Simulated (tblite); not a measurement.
# GFN1-xTB run of InH2SF3 (SMILES [F][In-]([F])([F])[SH2+])

Aim: the vertical electron affinity of InH2SF3 at GFN1-xTB, from 2 runs. Input form: an ASE script.

The calculation is run with tblite 0.8.0.

11 further runs of the same task are left out: 11 set aside as unsound or not needed.

**1. The system as given**

InH2SF3: 7 atoms, total charge 0, spin state singlet. As SMILES, `[F][In-]([F])([F])[SH2+]`. The shape is that of a PBE0-D4/def2-TZVP optimisation.

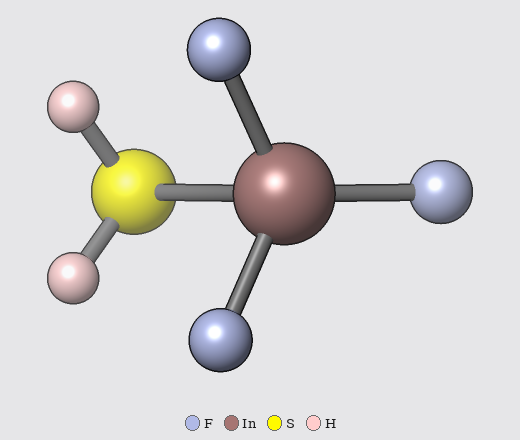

Viewed from a chosen angle; fluorine light blue, indium brown, sulfur yellow, hydrogen pink.

**2. Energy and forces at GFN1-xTB**

Contents of run.py:

```python
import json
import numpy as np
from ase.io.zmatrix import parse_zmatrix
from tblite.ase import TBLite
from ase.units import kJ, mol as mol_
from ase.units import Debye

molecule = parse_zmatrix("""
F
In 1 1.932903
F 2 1.946379 1 119.10718
F 2 1.946104 1 119.17325 3 -154.45581
S 2 2.67646 1 107.67388 3 102.61481
H 5 1.347376 2 88.87205 1 -133.10102
H 5 1.347222 6 93.14476 3 97.19814
""")
start = molecule.get_positions()

molecule.calc = TBLite(
    method="GFN1-xTB",
    multiplicity=1,
    accuracy=0.01,
    mixer_damping=0.8,
    spin_polarization=1.0,
    verbosity=0,
)
print(f"Potential energy: {molecule.get_potential_energy() / (kJ / mol_):.6f} kJ/mol")
print(f"Dipole: {np.linalg.norm(molecule.get_dipole_moment()) / Debye:.4f} D")
print("Charges:", np.round(molecule.get_charges(), 4))
print("Forces (eV/angstrom):")
for a, F in zip(molecule, molecule.get_forces()):
    print(f"{a.symbol:<2} {F[0]:11.6f} {F[1]:11.6f} {F[2]:11.6f}")
json.dump(dict(energy=molecule.get_potential_energy(), forces=molecule.get_forces().tolist(), dipole=molecule.get_dipole_moment().tolist(), charges=molecule.get_charges().tolist(),
               symbols=molecule.get_chemical_symbols(), start=start.tolist(), final=molecule.positions.tolist()), open("results.json", "w"))
```

On the command line:

```console
$ python run.py
```

The log of the run:

```text
Potential energy: -57222.979376 kJ/mol
Dipole: 5.5422 D
Charges: [-0.3271  0.7097 -0.3577 -0.3573 -0.0563  0.1944  0.1942]
Forces (eV/angstrom):
F     0.525834    0.000346   -0.002789
In    0.200203   -0.081299    0.372827
F    -0.266691   -0.499530   -0.013956
F    -0.266931    0.455473    0.203051
S     0.776956    0.203035   -0.871661
H    -0.482684   -0.532118    0.046700
H    -0.486688    0.454094    0.265829
```

Run time: 0.62 s. Hardware: 1 thread of Arm Neoverse V1, shared host.

**3. The doublet anion, same level**

Contents of xtb_job.py:

```python
# GFN1-xTB energy and gradient with ASE
import json
import numpy as np
from ase.io.zmatrix import parse_zmatrix
from tblite.ase import TBLite
from ase.units import kJ, mol as mol_
from ase.units import Debye

system = parse_zmatrix("""
F
In 1 1.932903
F 2 1.946379 1 119.10718
F 2 1.946104 1 119.17325 3 -154.45581
S 2 2.67646 1 107.67388 3 102.61481
H 5 1.347376 2 88.87205 1 -133.10102
H 5 1.347222 6 93.14476 3 97.19814
""")
start = system.get_positions()

system.calc = TBLite(
    method="GFN1-xTB",
    charge=-1,
    multiplicity=2,
    accuracy=0.01,
    mixer_damping=0.8,
    spin_polarization=1.0,
    verbosity=0,
)
print(f"Potential energy: {system.get_potential_energy() / (kJ / mol_):.6f} kJ/mol")
print(f"Dipole: {np.linalg.norm(system.get_dipole_moment()) / Debye:.4f} D")
print("Charges:", np.round(system.get_charges(), 4))
print("Forces (eV/angstrom):")
for a, F in zip(system, system.get_forces()):
    print(f"{a.symbol:<2} {F[0]:11.6f} {F[1]:11.6f} {F[2]:11.6f}")
json.dump(dict(energy=system.get_potential_energy(), forces=system.get_forces().tolist(), dipole=system.get_dipole_moment().tolist(), charges=system.get_charges().tolist(),
               symbols=system.get_chemical_symbols(), start=start.tolist(), final=system.positions.tolist()), open("results.json", "w"))
```

On the command line:

```console
$ python xtb_job.py
```

The log of the run:

```text
Potential energy: -57778.793636 kJ/mol
Dipole: 7.9166 D
Charges: [-0.4733  0.3181 -0.4922 -0.4919 -0.1244  0.132   0.1317]
Forces (eV/angstrom):
F    -3.099399   -0.041217    0.183876
In    0.016752    0.089875   -0.397267
F     1.451994    2.482526    0.133746
F     1.457551   -2.299557   -0.950201
S     1.392250   -0.217309    1.010465
H    -0.607380   -0.643900   -0.132604
H    -0.611766    0.629584    0.151984
```

It took 0.62 s on 1 thread of Arm Neoverse V1, shared host.

**4. Results**

Level: GFN1-xTB.

```
                                         quantity         value
                    singlet InH2SF3: total energy  -21.79508 Eh
                   singlet InH2SF3: dipole moment        5.54 D
        singlet InH2SF3: largest force on an atom    1.185 eV/Å
                      doublet anion: total energy  -22.00678 Eh
          doublet anion: largest force on an atom    3.105 eV/Å
vertical electron affinity (to the doublet anion)      5.761 eV
```

**Reading.** At fixed nuclei the extra electron is bound by 5.76 eV (556 kJ/mol). The largest force (singlet InH2SF3) is 1.19 eV/Å: the shape isn't a stationary point for this species at this level. A minimal valence basis can't be trusted even for the sign of an electron affinity. No empirical shift is applied, and without it xTB methods put this difference several eV too high. Mulliken charges (singlet InH2SF3) run from -0.36 on F3 to +0.71 on In2.
